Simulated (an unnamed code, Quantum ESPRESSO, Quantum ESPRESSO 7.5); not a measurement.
# Ballistic transmission: 5 layers of CaO(001) between Mo(100) leads

Aim: the zero-bias transmission with pwcond for this junction: 5 layers of CaO(001) between Mo(100) leads.

Program: Quantum ESPRESSO 7.5. Level of theory: plane-wave DFT, PBE, GBRV ultrasoft pseudopotentials (cross-check by the unnamed code with PAW datasets). Results are calculated unless marked as measured.

## Step 1: Starting point

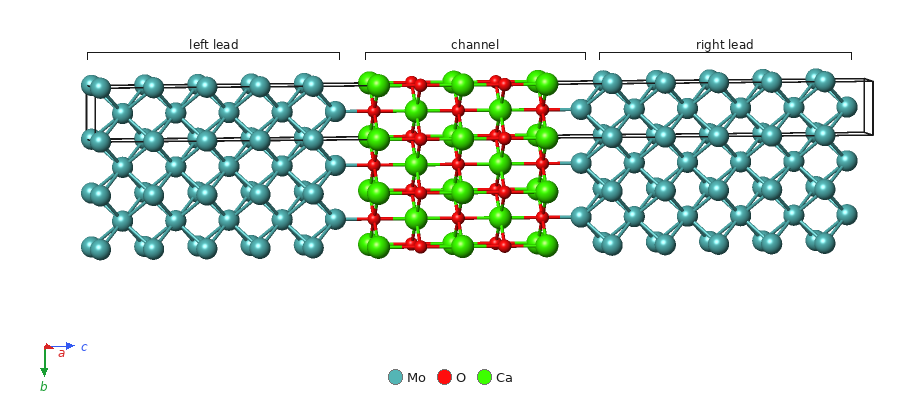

The cell as given, from the side, with the c axis across the page (molybdenum teal, oxygen red, calcium green). 1×3×1 cells are drawn. Some periodic images of atoms are drawn too.

The cell holds 31 atoms: 21 Mo, 5 O and 5 Ca. Cell: a = 3.160 Å, b = 3.160 Å, c = 46.200 Å, α = 90.0°, β = 90.0°, γ = 90.0°. It derives from CaO. Regions: left lead, 10 atoms (10 Mo); channel, 11 atoms (5 O, 5 Ca and 1 Mo); right lead, 10 atoms (10 Mo). The structure is stacked along c, and the current runs across the ab planes.

This run has no spin polarisation, although Mo can carry a moment. A spin-polarised state was not tried and may lie lower.

## Step 2: Ground state

One periodic cell holds a stretch of lead, the junction and more lead; the atoms stay as built.

Input file scf.in:

```
&control
  prefix = 'scf'
  outdir = './out'
  pseudo_dir = './pseudo'
  calculation = 'scf'
  tprnfor = .true.
/
&system
  ibrav = 0
  nat = 31
  ntyp = 3
  ecutwfc = 40
  ecutrho = 200
  occupations = 'smearing'
  smearing = 'mv'
  degauss = 0.01
/
&electrons
  conv_thr = 1e-07
  mixing_beta = 0.25
  electron_maxstep = 120
  mixing_mode = 'local-TF'
/
ATOMIC_SPECIES
  Mo  95.9500  mo_pbe_v1.uspp.F.UPF
  O   15.9990  o_pbe_v1.2.uspp.F.UPF
  Ca  40.0780  ca_pbe_v1.uspp.F.UPF
CELL_PARAMETERS angstrom
  3.16000000000000 0.00000000000000 0.00000000000000
  0.00000000000000 3.16000000000000 0.00000000000000
  0.00000000000000 0.00000000000000 46.20000000000000
ATOMIC_POSITIONS crystal
  Mo  0.000000000000 0.000000000000 0.000000000000
  Mo  0.500000000000 0.500000000000 0.034199134199
  Mo  0.000000000000 0.000000000000 0.068398268398
  Mo  0.500000000000 0.500000000000 0.102597402597
  Mo  0.000000000000 0.000000000000 0.136796536797
  Mo  0.500000000000 0.500000000000 0.170995670996
  Mo  0.000000000000 0.000000000000 0.205194805195
  Mo  0.500000000000 0.500000000000 0.239393939394
  Mo  0.000000000000 0.000000000000 0.273593073593
  Mo  0.500000000000 0.500000000000 0.307792207792
  O   0.500000000000 0.500000000000 0.357575757576
  Ca  0.000000000000 0.000000000000 0.357575757576
  O   0.000000000000 0.000000000000 0.411688311688
  Ca  0.500000000000 0.500000000000 0.411688311688
  O   0.500000000000 0.500000000000 0.465800865801
  Ca  0.000000000000 0.000000000000 0.465800865801
  O   0.000000000000 0.000000000000 0.519913419913
  Ca  0.500000000000 0.500000000000 0.519913419913
  O   0.500000000000 0.500000000000 0.574025974026
  Ca  0.000000000000 0.000000000000 0.574025974026
  Mo  0.500000000000 0.500000000000 0.623809523810
  Mo  0.000000000000 0.000000000000 0.658008658009
  Mo  0.500000000000 0.500000000000 0.692207792208
  Mo  0.000000000000 0.000000000000 0.726406926407
  Mo  0.500000000000 0.500000000000 0.760606060606
  Mo  0.000000000000 0.000000000000 0.794805194805
  Mo  0.500000000000 0.500000000000 0.829004329004
  Mo  0.000000000000 0.000000000000 0.863203463203
  Mo  0.500000000000 0.500000000000 0.897402597403
  Mo  0.000000000000 0.000000000000 0.931601731602
  Mo  0.500000000000 0.500000000000 0.965800865801
K_POINTS automatic
  8 8 1 0 0 0
```

Started as:

```console
$ OMP_NUM_THREADS=1 mpirun -n 4 pw.x -nk 4 -in scf.in > scf.out
```

The program printed:

```text
Program PWSCF v.7.5 starts
[citation notice left out]

     Parallel version (MPI & OpenMP), running on       4 processor cores
     Number of MPI processes:                 4
     Threads/MPI process:                     1

     MPI processes distributed on     1 nodes
[...]
Current dimensions of program PWSCF are:
     Max number of different atomic species (ntypx) = 10
     Max number of k-points (npk) =  40000
     Max angular momentum in pseudopotentials (lmaxx) =  4
     Message from routine setup:
     using ibrav=0 with symmetry is DISCOURAGED, use correct ibrav instead

     K-points division:     npool     =       4
     Subspace diagonalization in iterative solution of the eigenvalue problem:
     a serial algorithm will be used

     G-vector sticks info
     --------------------
     sticks:   dense  smooth     PW     G-vecs:    dense   smooth      PW
     Sum         569     441    145               148705   105759   18589

     Using Slab Decomposition

     bravais-lattice index     =            0
     lattice parameter (alat)  =       5.9715  a.u.
     unit-cell volume          =    3113.2410 (a.u.)^3
     number of atoms/cell      =           31
     number of atomic types    =            3
     number of electrons       =       374.00
     number of Kohn-Sham states=          224
     kinetic-energy cutoff     =      40.0000  Ry
     charge density cutoff     =     200.0000  Ry
     scf convergence threshold =      1.0E-07
     mixing beta               =       0.2500
     number of iterations used =            8  local-TF  mixing
     Exchange-correlation= SLA  PW   PBE  PBE
                           (   1   4   3   4   0   0   0)

     celldm(1)=   5.971535  celldm(2)=   0.000000  celldm(3)=   0.000000
     celldm(4)=   0.000000  celldm(5)=   0.000000  celldm(6)=   0.000000

     crystal axes: (cart. coord. in units of alat)
               a(1) = (   1.000000   0.000000   0.000000 )
               a(2) = (   0.000000   1.000000   0.000000 )
               a(3) = (   0.000000   0.000000  14.620253 )

     reciprocal axes: (cart. coord. in units 2 pi/alat)
               b(1) = (  1.000000  0.000000  0.000000 )
               b(2) = (  0.000000  1.000000  0.000000 )
               b(3) = (  0.000000  0.000000  0.068398 )

     PseudoPot. # 1 for Mo read from file:
     ./pseudo/mo_pbe_v1.uspp.F.UPF
     Pseudo is Ultrasoft + core correction, Zval = 14.0
     Generated by new atomic code, or converted to UPF format
     Using radial grid of  889 points,  6 beta functions with:
                l(1) =   0
                l(2) =   0
                l(3) =   1
                l(4) =   1
                l(5) =   2
                l(6) =   2
     Q(r) pseudized with  6 coefficients,  rinner =    1.000   1.000   1.000
                                                       1.000   1.000

     PseudoPot. # 2 for O  read from file:
     ./pseudo/o_pbe_v1.2.uspp.F.UPF
     Pseudo is Ultrasoft + core correction, Zval =  6.0
     Generated by new atomic code, or converted to UPF format
     Using radial grid of  737 points,  5 beta functions with:
                l(1) =   0
                l(2) =   0
                l(3) =   1
                l(4) =   1
                l(5) =   2
     Q(r) pseudized with  8 coefficients,  rinner =    0.900   0.900   0.900
                                                       0.900   0.900

     PseudoPot. # 3 for Ca read from file:
     ./pseudo/ca_pbe_v1.uspp.F.UPF
     Pseudo is Ultrasoft + core correction, Zval = 10.0
     Generated by new atomic code, or converted to UPF format
     Using radial grid of  845 points,  6 beta functions with:
                l(1) =   0
                l(2) =   0
                l(3) =   1
                l(4) =   1
                l(5) =   2
                l(6) =   2
     Q(r) pseudized with  8 coefficients,  rinner =    1.500   1.500   1.500
                                                       1.500   1.500

     atomic species   valence    mass     pseudopotential
     Mo               14.00    95.95000     Mo( 1.00)
     O                 6.00    15.99900     O ( 1.00)
     Ca               10.00    40.07800     Ca( 1.00)

      8 Sym. Ops. (no inversion) found

   Cartesian axes

     site n.     atom                  positions (alat units)
         1        Mo     tau(   1) = (   0.0000000   0.0000000   0.0000000  )
         2        Mo     tau(   2) = (   0.5000000   0.5000000   0.5000000  )
         3        Mo     tau(   3) = (   0.0000000   0.0000000   1.0000000  )
         4        Mo     tau(   4) = (   0.5000000   0.5000000   1.5000000  )
         5        Mo     tau(   5) = (   0.0000000   0.0000000   2.0000000  )
         6        Mo     tau(   6) = (   0.5000000   0.5000000   2.5000000  )
         7        Mo     tau(   7) = (   0.0000000   0.0000000   3.0000000  )
         8        Mo     tau(   8) = (   0.5000000   0.5000000   3.5000000  )
         9        Mo     tau(   9) = (   0.0000000   0.0000000   4.0000000  )
        10        Mo     tau(  10) = (   0.5000000   0.5000000   4.5000000  )
        11        O      tau(  11) = (   0.5000000   0.5000000   5.2278481  )
        12        Ca     tau(  12) = (   0.0000000   0.0000000   5.2278481  )
        13        O      tau(  13) = (   0.0000000   0.0000000   6.0189873  )
        14        Ca     tau(  14) = (   0.5000000   0.5000000   6.0189873  )
        15        O      tau(  15) = (   0.5000000   0.5000000   6.8101266  )
        16        Ca     tau(  16) = (   0.0000000   0.0000000   6.8101266  )
        17        O      tau(  17) = (   0.0000000   0.0000000   7.6012658  )
        18        Ca     tau(  18) = (   0.5000000   0.5000000   7.6012658  )
        19        O      tau(  19) = (   0.5000000   0.5000000   8.3924051  )
        20        Ca     tau(  20) = (   0.0000000   0.0000000   8.3924051  )
        21        Mo     tau(  21) = (   0.5000000   0.5000000   9.1202532  )
        22        Mo     tau(  22) = (   0.0000000   0.0000000   9.6202532  )
        23        Mo     tau(  23) = (   0.5000000   0.5000000  10.1202532  )
        24        Mo     tau(  24) = (   0.0000000   0.0000000  10.6202532  )
        25        Mo     tau(  25) = (   0.5000000   0.5000000  11.1202532  )
        26        Mo     tau(  26) = (   0.0000000   0.0000000  11.6202532  )
        27        Mo     tau(  27) = (   0.5000000   0.5000000  12.1202532  )
        28        Mo     tau(  28) = (   0.0000000   0.0000000  12.6202532  )
        29        Mo     tau(  29) = (   0.5000000   0.5000000  13.1202532  )
[...]
19.7974  19.8122  19.9222  19.9282  20.0283  20.3986  20.4135  20.4669
    20.4871  20.6285  20.6565  20.8039  20.8398  20.8619  20.8845  20.9690

          k = 0.0000-0.5000 0.0000 ( 13168 PWs)   bands (ev):

   -42.7762 -42.7724 -42.7674 -42.7651 -42.7606 -42.7562 -42.7554 -42.7519
   -42.7446 -42.7384 -42.7356 -42.7273 -42.7270 -42.7099 -42.7099 -42.6579
   -42.6579 -42.5327 -42.5327 -42.3257 -42.3257 -21.5856 -21.5852 -21.5564
   -21.2699 -21.2698 -17.6187 -17.6168 -17.5766 -17.5740 -17.5203 -17.5148
   -17.4507 -17.4430 -17.3727 -17.3644 -17.2904 -17.2835 -17.2026 -17.1946
   -17.1154 -17.1012 -17.0436 -17.0064 -16.9725 -16.7828 -16.7766 -16.7452
   -16.7403 -16.7349 -16.7312 -16.7257 -16.7211 -16.7202 -16.7190 -16.7131
   -16.7103 -16.7064 -16.7017 -16.6935 -16.6928 -16.6806 -16.6806 -16.6760
   -16.6432 -16.6244 -16.6244 -16.5932 -16.5744 -16.5144 -16.5077 -16.4973
   -16.4973 -16.4433 -16.4424 -16.3892 -16.3836 -16.3448 -16.3385 -16.3112
   -16.3053 -16.2926 -16.2910 -16.2392 -16.2392 -16.1940 -16.1940 -16.1359
   -16.1359  -4.1319  -4.1089  -4.0347  -3.9137  -3.8758  -2.7518  -2.7011
    -2.6568  -2.4215  -2.4109  -2.3823  -2.3818  -2.3574  -2.0951  -2.0951
     1.3263   1.3374   1.4842   1.5326   1.5563  12.5373  12.5390  12.6304
    12.7296  12.8832  13.0906  13.0927  13.1936  13.1991  13.2947  13.3263
    13.3548  13.3619  13.5463  13.5529  13.7680  13.7692  13.7763  13.7765
    13.9581  13.9749  13.9902  13.9995  14.0191  14.0338  14.0381  14.0608
    14.2788  14.2823  14.4803  14.4804  14.5676  14.6068  14.6142  15.0012
    15.0039  15.1185  15.1221  15.2940  15.3005  15.3203  15.3224  15.5265
    15.5321  15.6910  15.7042  15.7297  15.7876  15.8097  15.8104  15.8843
    15.9512  16.1332  16.1443  16.1820  16.2434  16.5004  16.5237  16.5961
    16.6666  16.8906  16.9351  17.0885  17.1863  17.2734  17.3565  17.5499
    17.5821  17.6759  17.7752  17.8112  17.8526  17.8663  17.9103  17.9244
    18.0718  18.2449  18.3388  18.3882  18.4064  18.6240  18.7301  18.8181
    19.0248  19.0518  19.0720  19.1944  19.2452  19.3449  19.4051  19.4987
    19.5045  19.5517  19.5870  19.6011  19.7725  19.7941  19.8430  19.8639
    19.8975  19.9272  19.9471  19.9698  19.9706  20.3718  20.3754  20.6656
    20.8446  20.8688  20.8891  20.9826  21.1956  21.3427  21.3571  21.3805

          k = 0.1250 0.1250 0.0000 ( 13271 PWs)   bands (ev):

   -42.9564 -42.9401 -42.9199 -42.8956 -42.8664 -42.8383 -42.8113 -42.7857
   -42.7675 -42.7204 -42.6863 -42.6576 -42.6315 -42.6119 -42.5992 -42.5848
   -42.5840 -42.5240 -42.5240 -42.3023 -42.3022 -21.6886 -21.6525 -21.5836
   -21.3311 -21.3310 -17.3203 -17.3193 -17.2875 -17.2871 -17.2640 -17.2455
   -17.2433 -17.2344 -17.1946 -17.1938 -17.1917 -17.1451 -17.1448 -17.1286
   -17.0898 -17.0786 -17.0608 -17.0324 -17.0129 -17.0048 -16.9687 -16.9463
   -16.9385 -16.8976 -16.8770 -16.8660 -16.8217 -16.7937 -16.7752 -16.7377
   -16.7251 -16.7162 -16.6719 -16.6618 -16.6593 -16.6043 -16.6013 -16.5987
   -16.5456 -16.5372 -16.5368 -16.4940 -16.4787 -16.4740 -16.4324 -16.4114
   -16.3934 -16.3603 -16.3578 -16.3364 -16.3279 -16.3162 -16.3162 -16.3139
   -16.3095 -16.2863 -16.2760 -16.2322 -16.2322 -16.1245 -16.1245 -16.1018
   -16.1018  -3.2904  -3.2791  -3.1004  -3.0064  -2.8198  -2.7324  -2.6892
    -2.6197  -2.5953  -2.5129  -2.4985  -2.3919  -2.3837  -2.3132  -2.3116
     0.2237   0.2523   0.4407   0.5258   0.5588  11.8215  11.9636  12.1699
    12.4203  12.6877  12.9109  13.1078  13.2956  13.3975  13.5145  13.5198
    13.5473  13.6035  13.6321  13.7248  13.7291  13.7810  13.8423  13.8823
    14.0404  14.0702  14.1243  14.1864  14.2462  14.2899  14.3563  14.4084
    14.5276  14.5402  14.5441  14.5917  14.6180  14.6767  14.7318  14.7957
    14.8093  14.8471  14.8578  14.8588  15.0390  15.0649  15.0774  15.0887
    15.1675  15.3248  15.3636  15.6147  15.8443  16.0330  16.1815  16.2933
    16.2937  16.2979  16.3969  16.4094  16.4117  16.4837  16.5549  16.5674
    16.5695  16.6108  16.6221  16.7371  16.7377  16.8583  16.8907  16.9563
    17.0200  17.1446  17.3370  17.5785  17.6765  17.7909  17.7915  17.8837
    17.9088  18.2060  18.2252  18.4037  18.4038  18.5373  18.5778  18.5849
    18.5896  18.8168  18.8534  18.9076  18.9928  19.0896  19.1693  19.3061
    19.3720  19.4078  19.4926  19.5665  19.6716  19.6732  19.7033  19.7395
    19.8068  19.8267  19.8995  19.9496  20.0089  20.0760  20.0911  20.1507
    20.2174  20.4062  20.4449  20.4618  20.5110  20.5321  20.5939  20.7983

[...]
the Fermi energy is    18.3224 ev

!    total energy              =   -3463.36187446 Ry
     estimated scf accuracy    <       0.00000004 Ry
     smearing contrib. (-TS)   =      -0.00136981 Ry
     internal energy E=F+TS    =   -3463.36050465 Ry

     The total energy is F=E-TS. E is the sum of the following terms:
     one-electron contribution =   -3550.98277466 Ry
     hartree contribution      =    1990.43771513 Ry
     xc contribution           =    -503.87950571 Ry
     ewald contribution        =   -1398.93593941 Ry

     convergence has been achieved in  26 iterations

     negative rho (up, down):  5.881E-05 0.000E+00

     Forces acting on atoms (cartesian axes, Ry/au):

     atom    1 type  1   force =     0.00000000    0.00000000    0.00053112
     atom    2 type  1   force =     0.00000000    0.00000000   -0.00106105
     atom    3 type  1   force =     0.00000000    0.00000000   -0.00003641
     atom    4 type  1   force =     0.00000000    0.00000000   -0.00102492
     atom    5 type  1   force =     0.00000000    0.00000000    0.00134842
     atom    6 type  1   force =     0.00000000    0.00000000   -0.00273558
     atom    7 type  1   force =     0.00000000    0.00000000    0.00054421
     atom    8 type  1   force =     0.00000000    0.00000000    0.00141327
     atom    9 type  1   force =     0.00000000    0.00000000    0.04605050
     atom   10 type  1   force =     0.00000000    0.00000000   -0.03520506
     atom   11 type  2   force =     0.00000000    0.00000000   -0.00314468
     atom   12 type  3   force =     0.00000000    0.00000000   -0.01511100
     atom   13 type  2   force =     0.00000000    0.00000000    0.00137873
     atom   14 type  3   force =     0.00000000    0.00000000   -0.00075261
     atom   15 type  2   force =     0.00000000    0.00000000   -0.00004457
     atom   16 type  3   force =     0.00000000    0.00000000    0.00003231
     atom   17 type  2   force =     0.00000000    0.00000000   -0.00132854
     atom   18 type  3   force =     0.00000000    0.00000000    0.00070729
     atom   19 type  2   force =     0.00000000    0.00000000    0.00318812
     atom   20 type  3   force =     0.00000000    0.00000000    0.01510398
     atom   21 type  1   force =     0.00000000    0.00000000    0.03528114
     atom   22 type  1   force =     0.00000000    0.00000000   -0.04604161
     atom   23 type  1   force =     0.00000000    0.00000000   -0.00142981
     atom   24 type  1   force =     0.00000000    0.00000000   -0.00055774
     atom   25 type  1   force =     0.00000000    0.00000000    0.00272880
     atom   26 type  1   force =     0.00000000    0.00000000   -0.00137588
     atom   27 type  1   force =     0.00000000    0.00000000    0.00101101
     atom   28 type  1   force =     0.00000000    0.00000000    0.00003423
     atom   29 type  1   force =     0.00000000    0.00000000    0.00104367
     atom   30 type  1   force =     0.00000000    0.00000000   -0.00054516
     atom   31 type  1   force =     0.00000000    0.00000000   -0.00000221

     Total force =     0.085053     Total SCF correction =     0.001309

[...]
=------------------------------------------------------------------------------=
   JOB DONE.
=------------------------------------------------------------------------------=
```

It took 21 min on 4 MPI ranks of Arm Neoverse V2, shared host; peak memory 2.9 GiB.

Numbers from this step:

- free energy: -47121.4388 eV
- Fermi energy: 18.32 eV

The program's own clock; routines nest. Time by routine:

| routine | wall time (s) | calls |
| --- | --- | --- |
| PWSCF | 1258 | 1 |
| electrons | 1223 | 1 |
| c_bands | 1092 | 26 |
| cegterg | 1007 | 104 |
| h_psi | 450.9 | 570 |
| calbec | 206.5 | 690 |
| fftw | 190.9 | 124830 |
| vloc_psi | 174.7 | 570 |
| h_psi:calbec | 136.2 | 570 |
| add_vuspsi | 136.1 | 570 |
| s_psi | 135.9 | 570 |
| sum_band | 115.8 | 26 |
| cdiaghg | 37.81 | 566 |
| init_run | 24.15 | 1 |

The run needed 26 iterations to bring the estimated error under 1e-07 Ry; the largest force on any atom, held or free, is 1.18 eV/Å.

(Part 1 of 4 ends here.)

[Logs are printed without paths, hosts, clocks, repeated set-up lines and the standing remarks that a program may print on its own settings, such as how far it seeks lower states.]

[Hosts, paths, dates, database ids (printed as entryN), source tags and the programs' standing remarks are cut or masked in the printed files.]

[Maps of the electrostatic potential energy from the unnamed code leave out the sawtooth potential of an applied field or a dipole correction, so their vacuum need not be flat; planar profiles and work functions include it.]
